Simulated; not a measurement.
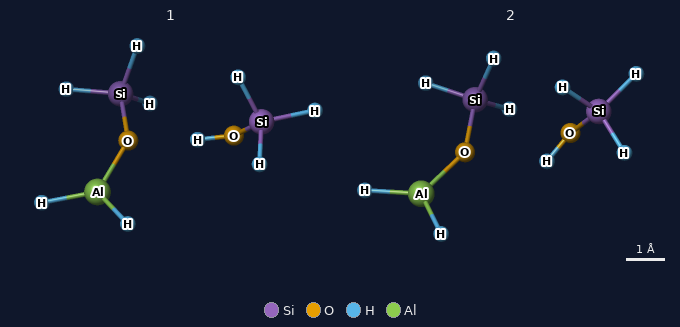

Two geometries of AlSi$_{2}$H$_{9}$O$_{2}$, drawn at one scale. One is the start of a relaxation, the other its converged end. The picture is a ball-and-stick view, seen from a free direction.

Theory: RKS BHLYP/6-31G* in the program. Set-up: no spin polarisation; force threshold 0.03 eV/Å; at most 50 steps.

Question: Which geometry has the lower energy?

Answer: Structure 1 is the relaxed one. The run was meant to prepare an end point of a later path (reaction) calculation, from a guessed geometry; whether the relaxed structure still is that end point isn't judged here. The atom that moves furthest after the best rigid fit is an H atom (1.14 Å). Largest moves by element: H 1.14 Å, Si 0.49 Å, Al 0.43 Å, O 0.32 Å. Near-neighbour distances that change, for instance: H–O 0.977 → 0.964 Å, O–Si 1.665 → 1.653 Å, Al–O 1.699 → 1.711 Å, O–Si 1.649 → 1.642 Å. Among the angles between lasting bonds that change: Si–O–Al 146.2° → 141.6°, H–Si–O 107.6° → 109.7°. Over 16 accepted moves (18 points after the start) the energy falls by 12.1 kJ/mol. Largest force component: 0.82 eV/Å at the start, 0.029 eV/Å at the end. The line search rejected the trial steps at points 8, 15 of the run, counted from 0. The forces were under the threshold at step 6 (counted from 0), but the run went on from there.

Limits of the set-up: the start holds two separate molecules, 2.2 Å apart at their closest, whose relative position is a soft coordinate and is computed without a dispersion correction.

A run of the BHLYP/6-31G* relaxation behind this (14 atoms in its input) took 1.8 min of wall time on 2 threads of Intel Xeon Platinum 8259CL (Skylake/Cascade Lake), with a peak memory of 0.27 GiB. Command: `dft run input.yaml --threads 2 --pin off --max-ram 3072MiB --backend cpu --events-out ev --progress --plain --runs-dir out`. The host was shared, and the program was a development build.
